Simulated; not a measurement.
## Run report: Ti23LiO48 (charge −3), geometry relaxation (part 1 of 2)

- system: Ti23LiO48 (defect cell, 72 atoms in the cell, total charge −3)
- method: DFT, PBEsol, PAW, plane waves

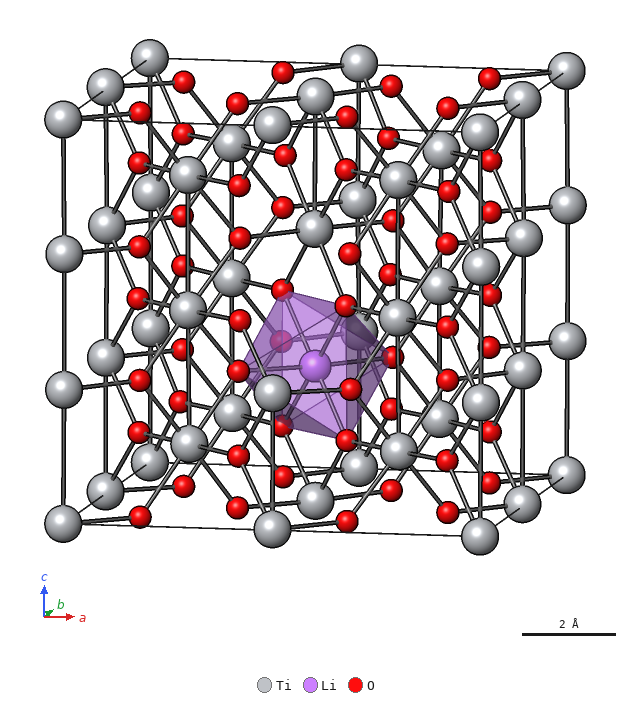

Figure 1. The input geometry (polyhedral view of the cell of the calculation, seen slightly off an axis; polyhedra are completed across the faces of the cell).

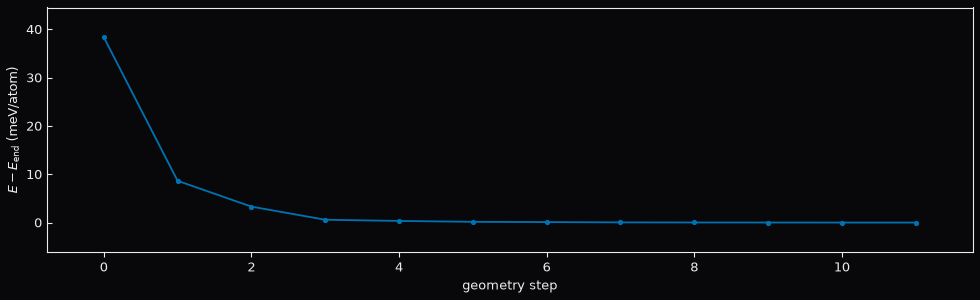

Figure 2. Progress of the relaxation, step by step (the first geometry is step 0 here and step 1 in the log).

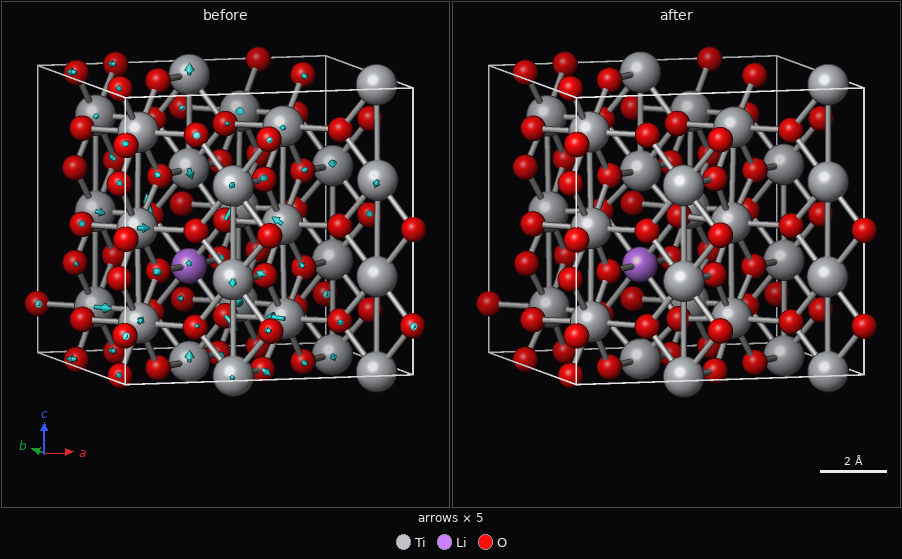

Figure 3. Before (left) and after (right) the relaxation, at one scale (ball-and-stick view of the cell of the calculation (origin shifted), seen slightly off an axis). The teal arrows give the displacements, magnified 5 times. The largest move is that of O56, 0.16 Å. Largest moves by element: O 0.16 Å, Ti 0.14 Å, Li 0.04 Å. The cell stays as it was. Among the contacts that change: Ti18–O55 2.047 → 1.824 Å, Ti15–O64 1.996 → 1.813 Å, Li24–O55 1.928 → 2.087 Å, Ti10–Ti11 2.885 → 3.031 Å. Among the angles that change: Ti11–O65–Ti16 130.3° → 140.3°, Ti11–O56–Ti19 130.9° → 139.6°, Ti10–O64–Ti15 131.8° → 140.0°. The energy falls by 38.4 meV per atom in 11 geometry steps. The largest force component goes from 5.1 to 0.03 eV/Å. (Atoms are counted from 1 in the order of the input.)

The input that produced these results follows, with the program's output.

**Input**
```yaml
crystal:
  lattice:
    - [9.182828, 0.000000, 0.000000]
    - [0.000000, 9.182828, 0.000000]
    - [0.000000, 0.000000, 8.816612]
  atoms:
    - { symbol: Ti, position: [0.999930, 0.000967, 0.999750] }
    - { symbol: Ti, position: [0.001905, 0.001475, 0.331134] }
    - { symbol: Ti, position: [0.003019, 0.998742, 0.667440] }
    - { symbol: Ti, position: [0.997971, 0.499689, 0.003985] }
    - { symbol: Ti, position: [0.998826, 0.499465, 0.334688] }
    - { symbol: Ti, position: [0.000744, 0.503522, 0.661531] }
    - { symbol: Ti, position: [0.502092, 0.000289, 0.002114] }
    - { symbol: Ti, position: [0.501830, 0.003256, 0.338223] }
    - { symbol: Ti, position: [0.499691, 0.995112, 0.665239] }
    - { symbol: Ti, position: [0.501111, 0.501368, 0.996391] }
    - { symbol: Ti, position: [0.499235, 0.500748, 0.669226] }
    - { symbol: Ti, position: [0.250264, 0.251830, 0.167188] }
    - { symbol: Ti, position: [0.246106, 0.256368, 0.497225] }
    - { symbol: Ti, position: [0.247742, 0.249285, 0.832784] }
    - { symbol: Ti, position: [0.249431, 0.753772, 0.167289] }
    - { symbol: Ti, position: [0.249231, 0.745308, 0.501628] }
    - { symbol: Ti, position: [0.249651, 0.745132, 0.835623] }
    - { symbol: Ti, position: [0.754388, 0.246388, 0.165608] }
    - { symbol: Ti, position: [0.749579, 0.253421, 0.494638] }
    - { symbol: Ti, position: [0.751755, 0.251137, 0.835866] }
    - { symbol: Ti, position: [0.746638, 0.754170, 0.168222] }
    - { symbol: Ti, position: [0.747088, 0.747788, 0.497684] }
    - { symbol: Ti, position: [0.752196, 0.748563, 0.833321] }
    - { symbol: Li, position: [0.500429, 0.500883, 0.329562] }
    - { symbol: O, position: [0.153560, 0.148767, 0.998703] }
    - { symbol: O, position: [0.151921, 0.152829, 0.336224] }
    - { symbol: O, position: [0.151538, 0.149437, 0.667144] }
    - { symbol: O, position: [0.154046, 0.649843, 0.998579] }
    - { symbol: O, position: [0.150128, 0.653898, 0.335915] }
    - { symbol: O, position: [0.149688, 0.653741, 0.666837] }
    - { symbol: O, position: [0.649260, 0.152627, 0.003123] }
    - { symbol: O, position: [0.658263, 0.151024, 0.330292] }
    - { symbol: O, position: [0.655958, 0.152852, 0.665251] }
    - { symbol: O, position: [0.650363, 0.657580, 0.003000] }
    - { symbol: O, position: [0.655125, 0.651643, 0.333322] }
    - { symbol: O, position: [0.655628, 0.653354, 0.670915] }
    - { symbol: O, position: [0.345868, 0.348235, 0.997316] }
    - { symbol: O, position: [0.347526, 0.350068, 0.335048] }
    - { symbol: O, position: [0.351758, 0.348698, 0.664640] }
    - { symbol: O, position: [0.351081, 0.849096, 0.998103] }
    - { symbol: O, position: [0.346754, 0.849446, 0.332716] }
    - { symbol: O, position: [0.350320, 0.849892, 0.664018] }
    - { symbol: O, position: [0.850197, 0.350272, 0.001430] }
    - { symbol: O, position: [0.850743, 0.345053, 0.329649] }
    - { symbol: O, position: [0.848641, 0.349330, 0.666167] }
    - { symbol: O, position: [0.846711, 0.848033, 0.998884] }
    - { symbol: O, position: [0.845340, 0.850406, 0.333699] }
    - { symbol: O, position: [0.848536, 0.851181, 0.668072] }
    - { symbol: O, position: [0.098699, 0.400803, 0.168064] }
    - { symbol: O, position: [0.096811, 0.399142, 0.499441] }
    - { symbol: O, position: [0.098759, 0.403608, 0.834178] }
    - { symbol: O, position: [0.093793, 0.898820, 0.168045] }
    - { symbol: O, position: [0.099181, 0.904558, 0.503254] }
    - { symbol: O, position: [0.099883, 0.906055, 0.829975] }
    - { symbol: O, position: [0.596892, 0.404146, 0.163494] }
    - { symbol: O, position: [0.595456, 0.399157, 0.497212] }
    - { symbol: O, position: [0.595539, 0.402153, 0.833372] }
    - { symbol: O, position: [0.600804, 0.899283, 0.166038] }
    - { symbol: O, position: [0.597459, 0.900381, 0.498349] }
    - { symbol: O, position: [0.594014, 0.898137, 0.835683] }
    - { symbol: O, position: [0.400147, 0.098495, 0.165005] }
    - { symbol: O, position: [0.403329, 0.099345, 0.500027] }
    - { symbol: O, position: [0.402536, 0.094511, 0.834991] }
    - { symbol: O, position: [0.401077, 0.598023, 0.163567] }
    - { symbol: O, position: [0.400664, 0.603723, 0.498850] }
    - { symbol: O, position: [0.408548, 0.596609, 0.833282] }
    - { symbol: O, position: [0.900991, 0.096074, 0.169884] }
    - { symbol: O, position: [0.901541, 0.097618, 0.500210] }
    - { symbol: O, position: [0.904632, 0.099122, 0.835644] }
    - { symbol: O, position: [0.900405, 0.597222, 0.164608] }
    - { symbol: O, position: [0.900741, 0.598929, 0.502519] }
    - { symbol: O, position: [0.901733, 0.595639, 0.836215] }
  symmetry: { detect: false }
kpoints:
  mp_grid: { grid: [1, 1, 1], shift: [0.25, 0.25, 0.25] }
hamiltonian:
  xc: pbesol
total_charge: -3
scf:
  occupations: { method: fermi_dirac, width: 0.01 }
relax:
  f_tol: 0.03
  max_steps: 80
  escape_saddle: false
  adjacent_minimum: "off"
output:
  forces: true
  eigenvalues: true
  populations: true
  charged_corrections: { epsilon: 100 }
```

Command:
```bash
dft run in.yaml --threads 8 --pin off --max-ram 15200MiB --runs-dir r --events-out ev --progress --plain
```

**The program's output**
```
Pseudopotentials: kind: paw
Functional definition: PBEsol
  exchange = pbesol_x
  correlation = pbesol_c
Crystal: 72 atoms, lattice volume = 743.455 Å³
Basis set: ecut = 420 eV, 14577 PW (Γ), exchange–correlation on 128×128×120 points (8 copies of the dense FFT grid, shifted against one another)
Bands: 357, of which v1, the nominal top of the filled ones, is band 285 counted from 1 (284 counted from 0)
Symmetry: 1 space group operations
k-points: 1
Non-local potential: Ti, projectors of the file, l = 0: 3, l = 1: 2, l = 2: 3, l = 3: 1
Non-local potential: Li, projectors of the file, l = 0: 3, l = 1: 2, l = 2: 1
Non-local potential: O, projectors of the file, l = 0: 2, l = 1: 2, l = 2: 1
PAW form: soft (Blöchl's): semilocal exchange-correlation on the pseudo side does not see the compensation charge
PAW frozen core: Ti, regenerated for the run's functional, and the local potential with it (the file was generated under x = pbe(κ = 0.804, μ = 0.2195149727645171), c = pbe(β = 0.06672455060314922))
PAW frozen core: O, regenerated for the run's functional, and the local potential with it (the file was generated under x = pbe(κ = 0.804, μ = 0.2195149727645171), c = pbe(β = 0.06672455060314922))
PAW one-centre angular grid: Ti, 590 points (default); XC on 64 Gauss nodes
PAW one-centre angular grid: Li, 110 points (default); XC on 64 Gauss nodes
PAW one-centre angular grid: O, 110 points (default); XC on 64 Gauss nodes
Initial density: superposition of atomic densities (neutral atoms scaled as one to the charged cell's electrons: chi_scale 0, normalization atom), corrected by the library's trained network
Initial wavefunctions: pseudopotential atomic-orbital guess
Functional: x = pbesol(κ = 0.804, μ = 0.12345679012345678), c = pbesol(β = 0.046)
SCF iter   1: F=—  HF=-84088.065249 eV  |F-HF|=—  |Δ(HF+E_count)|=         —  Δρ=2.34e-2  dr2=3.89e0  ethr=1.77e-3  ⟨swp⟩=4.0  Hψ=1250  notcnv=0  defer=12
preconditioner: auto → Resta (q_TF=auto, 2.610 Å⁻¹)  ε∞=8.8  [insulator: Δε(μ)=1.813 eV  Ē_g=9.565 eV  σ=0.010 eV  W_gap=1.00  n_scr=234 (ndim 8)  ℏωp=26.7 eV  f_vac=0.017  D(μ)=0.00/eV (n_scr^D=0)  ε∞_Penn≈8.8]
SCF iter   2: F=—  HF=-84087.104351 eV  |F-HF|=—  |Δ(HF+E_count)|=   9.61e-1  Δρ=8.95e-3  dr2=5.79e-1  ethr=6.83e-4  ⟨swp⟩=2.0  Hψ=561  notcnv=0  defer=66
SCF iter   3: F=—  HF=-84086.982524 eV  |F-HF|=—  |Δ(HF+E_count)|=   1.22e-1  Δρ=3.98e-3  dr2=1.94e-1  ethr=1.02e-4  ⟨swp⟩=4.0  Hψ=451  notcnv=0  defer=66
SCF iter   4: F=—  HF=-84086.953128 eV  |F-HF|=—  |Δ(HF+E_count)|=   2.94e-2  Δρ=1.55e-3  dr2=2.02e-2  ethr=3.41e-5  ⟨swp⟩=2.0  Hψ=441  notcnv=0  defer=66
SCF iter   5: F=—  HF=-84086.954378 eV  |F-HF|=—  |Δ(HF+E_count)|=   1.25e-3  Δρ=1.21e-3  dr2=1.29e-2  ethr=3.54e-6  ⟨swp⟩=2.0  Hψ=680  notcnv=0  defer=66
SCF iter   6: F=—  HF=-84086.952819 eV  |F-HF|=—  |Δ(HF+E_count)|=   1.56e-3  Δρ=3.80e-4  dr2=1.12e-3  ethr=2.27e-6  ⟨swp⟩=2.0  Hψ=492  notcnv=0  defer=66
SCF iter   7: F=—  HF=-84086.952932 eV  |F-HF|=—  |Δ(HF+E_count)|=   1.13e-4  Δρ=2.01e-4  dr2=3.91e-4  ethr=1.96e-7  ⟨swp⟩=2.0  Hψ=439  notcnv=0  defer=66
SCF iter   8: F=—  HF=-84086.952988 eV  |F-HF|=—  |Δ(HF+E_count)|=   5.63e-5  Δρ=7.98e-5  dr2=4.83e-5  ethr=6.87e-8  ⟨swp⟩=2.0  Hψ=437  notcnv=0  defer=66
SCF iter   9: F=-84086.952993 eV  HF=-84086.952996 eV  |F-HF|=3.64e-6  |Δ(HF+E_count)|=   7.89e-6  Δρ=3.64e-5  dr2=1.26e-5  ethr=3.95e-9  ⟨swp⟩=10.0  Hψ=1587  notcnv=0
SCF 1 converged in 9 iterations: F = -84086.952993 eV  dr2 = 1.26e-5
  greatest PAW one-centre occupation: 1.000 electrons in one spin orbital (limit 2), on the Li atom at site 23 (counted from 0), in its partial waves of l = 0
relax step   1: F+E_penalty+E_count = -84086.95299251 eV  Δ(F+E_penalty+E_count) = +0.000e0 eV  max|allowed force component| = 5.100e0 eV/Å  Δτ_max = 0.0000 Å  (9 SCF iters, dr2 threshold 2.25e-5 eV, accepted)
Initial density: handed on by an earlier stage of this run
Initial wavefunctions: those handed on with the density
iter 1 solved again at ethr=5.52e-5 eV; its pass at ethr=3.10e-3 eV (dr2=3.15e-1 eV) is discarded
SCF iter   1: F=—  HF=-84089.150651 eV  |F-HF|=—  |Δ(HF+E_count)|=         —  Δρ=7.31e-3  dr2=3.18e-1  ethr=5.52e-5  ⟨swp⟩=1.0  Hψ=959  notcnv=0  defer=65
preconditioner: auto → Resta (q_TF=auto, 2.610 Å⁻¹)  ε∞=8.8  [insulator: Δε(μ)=1.991 eV  Ē_g=9.575 eV  σ=0.010 eV  W_gap=1.00  n_scr=234 (ndim 8)  ℏωp=26.7 eV  f_vac=0.010  D(μ)=0.00/eV (n_scr^D=0)  ε∞_Penn≈8.8]
SCF iter   2: F=—  HF=-84089.105545 eV  |F-HF|=—  |Δ(HF+E_count)|=   4.51e-2  Δρ=3.28e-3  dr2=7.49e-2  ethr=5.52e-5  ⟨swp⟩=2.0  Hψ=449  notcnv=0  defer=65
SCF iter   3: F=—  HF=-84089.093957 eV  |F-HF|=—  |Δ(HF+E_count)|=   1.16e-2  Δρ=6.31e-4  dr2=6.16e-3  ethr=1.31e-5  ⟨swp⟩=2.0  Hψ=514  notcnv=0  defer=65
SCF iter   4: F=—  HF=-84089.092938 eV  |F-HF|=—  |Δ(HF+E_count)|=   1.02e-3  Δρ=1.60e-4  dr2=5.09e-4  ethr=1.08e-6  ⟨swp⟩=2.0  Hψ=447  notcnv=0  defer=65
iter 5 did not close the SCF: its close was put off for the readings that it lacked (scf_convergence_deferred on its scf_iter line)
SCF iter   5: F=-84089.092856 eV  HF=-84089.092877 eV  |F-HF|=2.15e-5  |Δ(HF+E_count)|=   6.04e-5  Δρ=5.54e-5  dr2=3.61e-5  ethr=8.93e-8  ⟨swp⟩=2.0  Hψ=554  notcnv=0  defer=65
SCF iter   6: F=-84089.092873 eV  HF=-84089.092875 eV  |F-HF|=1.40e-6  |Δ(HF+E_count)|=   2.69e-6  Δρ=1.96e-5  dr2=2.92e-6  ethr=6.33e-9  ⟨swp⟩=7.0  Hψ=1478  notcnv=0
SCF 2 converged in 6 iterations: F = -84089.092873 eV  dr2 = 2.92e-6
relax step   2: F+E_penalty+E_count = -84089.09287336 eV  Δ(F+E_penalty+E_count) = -2.140e0 eV  max|allowed force component| = 2.321e0 eV/Å  Δτ_max = 0.0914 Å  (6 SCF iters, dr2 threshold 1.00e-4 eV, accepted)
preconditioner: auto → Resta (q_TF=auto, 2.610 Å⁻¹)  ε∞=8.7  [insulator: Δε(μ)=2.084 eV  Ē_g=9.631 eV  σ=0.010 eV  W_gap=1.00  n_scr=234 (ndim 8)  ℏωp=26.7 eV  f_vac=0.011  D(μ)=0.00/eV (n_scr^D=0)  ε∞_Penn≈8.7]
relax step   3: F+E_penalty+E_count = -84089.47749155 eV  Δ(F+E_penalty+E_count) = -3.846e-1 eV  max|allowed force component| = 1.370e0 eV/Å  Δτ_max = 0.1438 Å  (7 SCF iters, dr2 threshold 1.00e-4 eV, accepted)
preconditioner: auto → Resta (q_TF=auto, 2.610 Å⁻¹)  ε∞=8.7  [insulator: Δε(μ)=2.112 eV  Ē_g=9.612 eV  σ=0.010 eV  W_gap=1.00  n_scr=234 (ndim 8)  ℏωp=26.7 eV  f_vac=0.011  D(μ)=0.00/eV (n_scr^D=0)  ε∞_Penn≈8.7]
relax step   4: F+E_penalty+E_count = -84089.67302793 eV  Δ(F+E_penalty+E_count) = -1.955e-1 eV  max|allowed force component| = 2.371e-1 eV/Å  Δτ_max = 0.0637 Å  (6 SCF iters, dr2 threshold 1.00e-4 eV, accepted)
preconditioner: auto → Resta (q_TF=auto, 2.610 Å⁻¹)  ε∞=8.7  [insulator: Δε(μ)=2.111 eV  Ē_g=9.603 eV  σ=0.010 eV  W_gap=1.00  n_scr=234 (ndim 8)  ℏωp=26.7 eV  f_vac=0.011  D(μ)=0.00/eV (n_scr^D=0)  ε∞_Penn≈8.7]
relax step   5: F+E_penalty+E_count = -84089.69107944 eV  Δ(F+E_penalty+E_count) = -1.805e-2 eV  max|allowed force component| = 1.697e-1 eV/Å  Δτ_max = 0.0174 Å  (7 SCF iters, dr2 threshold 3.51e-6 eV, accepted)
preconditioner: auto → Resta (q_TF=auto, 2.610 Å⁻¹)  ε∞=8.7  [insulator: Δε(μ)=2.106 eV  Ē_g=9.601 eV  σ=0.010 eV  W_gap=1.00  n_scr=234 (ndim 8)  ℏωp=26.7 eV  f_vac=0.011  D(μ)=0.00/eV (n_scr^D=0)  ε∞_Penn≈8.7]
relax step   6: F+E_penalty+E_count = -84089.70428822 eV  Δ(F+E_penalty+E_count) = -1.321e-2 eV  max|allowed force component| = 6.354e-2 eV/Å  Δτ_max = 0.0175 Å  (7 SCF iters, dr2 threshold 1.80e-6 eV, accepted)
preconditioner: auto → Resta (q_TF=auto, 2.610 Å⁻¹)  ε∞=8.7  [insulator: Δε(μ)=2.103 eV  Ē_g=9.600 eV  σ=0.010 eV  W_gap=1.00  n_scr=234 (ndim 8)  ℏωp=26.7 eV  f_vac=0.011  D(μ)=0.00/eV (n_scr^D=0)  ε∞_Penn≈8.7]
relax step   7: F+E_penalty+E_count = -84089.70809523 eV  Δ(F+E_penalty+E_count) = -3.807e-3 eV  max|allowed force component| = 6.882e-2 eV/Å  Δτ_max = 0.0162 Å  (8 SCF iters, accepted)
preconditioner: auto → Resta (q_TF=auto, 2.610 Å⁻¹)  ε∞=8.7  [insulator: Δε(μ)=2.105 eV  Ē_g=9.602 eV  σ=0.010 eV  W_gap=1.00  n_scr=234 (ndim 8)  ℏωp=26.7 eV  f_vac=0.011  D(μ)=0.00/eV (n_scr^D=0)  ε∞_Penn≈8.7]
relax step   8: F+E_penalty+E_count = -84089.71250914 eV  Δ(F+E_penalty+E_count) = -4.414e-3 eV  max|allowed force component| = 6.983e-2 eV/Å  Δτ_max = 0.0193 Å  (9 SCF iters, accepted)
preconditioner: auto → Resta (q_TF=auto, 2.610 Å⁻¹)  ε∞=8.7  [insulator: Δε(μ)=2.106 eV  Ē_g=9.603 eV  σ=0.010 eV  W_gap=1.00  n_scr=234 (ndim 8)  ℏωp=26.7 eV  f_vac=0.011  D(μ)=0.00/eV (n_scr^D=0)  ε∞_Penn≈8.7]
relax step   9: F+E_penalty+E_count = -84089.71405199 eV  Δ(F+E_penalty+E_count) = -1.543e-3 eV  max|allowed force component| = 7.046e-2 eV/Å  Δτ_max = 0.0103 Å  (5 SCF iters, dr2 threshold 4.88e-6 eV, accepted)
preconditioner: auto → Resta (q_TF=auto, 2.610 Å⁻¹)  ε∞=8.7  [insulator: Δε(μ)=2.107 eV  Ē_g=9.604 eV  σ=0.010 eV  W_gap=1.00  n_scr=234 (ndim 8)  ℏωp=26.7 eV  f_vac=0.011  D(μ)=0.00/eV (n_scr^D=0)  ε∞_Penn≈8.7]
SCF iter   3: F=—  HF=-84089.714617 eV  |F-HF|=—  |Δ(HF+E_count)|=   2.52e-4  Δρ=2.60e-4  dr2=5.03e-4  ethr=2.19e-7  ⟨swp⟩=2.0  Hψ=490  notcnv=0  defer=63
SCF iter   4: F=—  HF=-84089.714527 eV  |F-HF|=—  |Δ(HF+E_count)|=   8.99e-5  Δρ=5.22e-5  dr2=1.67e-5  ethr=8.83e-8  ⟨swp⟩=2.0  Hψ=443  notcnv=0  defer=63
SCF iter   5: F=—  HF=-84089.714526 eV  |F-HF|=—  |Δ(HF+E_count)|=   9.35e-7  Δρ=2.65e-5  dr2=5.77e-6  ethr=8.71e-10  ⟨swp⟩=9.0  Hψ=1365  notcnv=0
SCF iter   6: F=-84089.714525 eV  HF=-84089.714525 eV  |F-HF|=4.19e-7  |Δ(HF+E_count)|=   7.17e-7  Δρ=1.04e-5  dr2=8.89e-7  ethr=8.71e-10  ⟨swp⟩=4.0  Hψ=1110  notcnv=0
SCF 10 converged in 6 iterations: F = -84089.714525 eV  dr2 = 8.89e-7
relax step  10: F+E_penalty+E_count = -84089.71452487 eV  Δ(F+E_penalty+E_count) = -4.729e-4 eV  max|allowed force component| = 4.779e-2 eV/Å  Δτ_max = 0.0114 Å  (6 SCF iters, dr2 threshold 4.96e-6 eV, accepted)
```

Run time: a run of the calculation behind this (72 atoms in its input, 3 SCF iterations) took 8.6 s on one NVIDIA GB200 GPU, with 8 threads of Arm Neoverse V2. The host was shared, so the time is rough. The program was a development build.
